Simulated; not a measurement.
# Layer-resolved density of states of P/Co(0001)

The density of states of P/Co(0001), projected onto the atoms of each layer (PBE, 6 × 6 k-points in the plane). Symbols along the top name the layers, the dashed line is the Fermi level. The brightest or darkest 1 % of values share one colour.

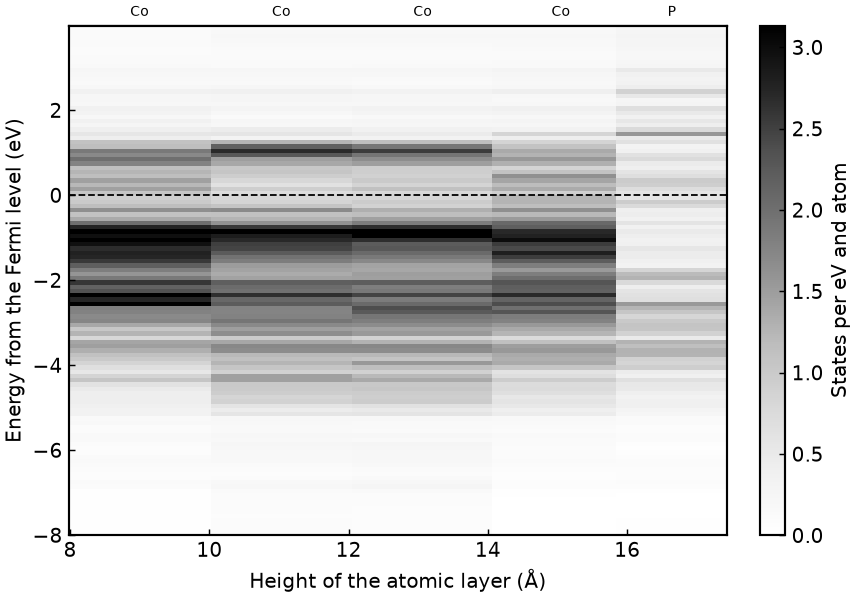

Within 1 eV of the Fermi level the Co layer at 9.0 Å has the most states, 1.65 per eV and atom, and the P layer at 16.6 Å (one atom a cell, where full layers have four) the fewest, 0.61. There is one P atom to 21.8 Å² of surface. P sits on the upper face alone, in fcc hollows; whether it would rather sit elsewhere isn't told here. The lower face is bare.

Values given without a source come from calculations.

Run time: 7.1 min on 4 threads of Arm Neoverse V1, shared host (relaxation of atoms and DOS, PBE, spin-polarised, Co16P, 17 atoms, k-mesh 6×6×1, cutoff 420 eV).
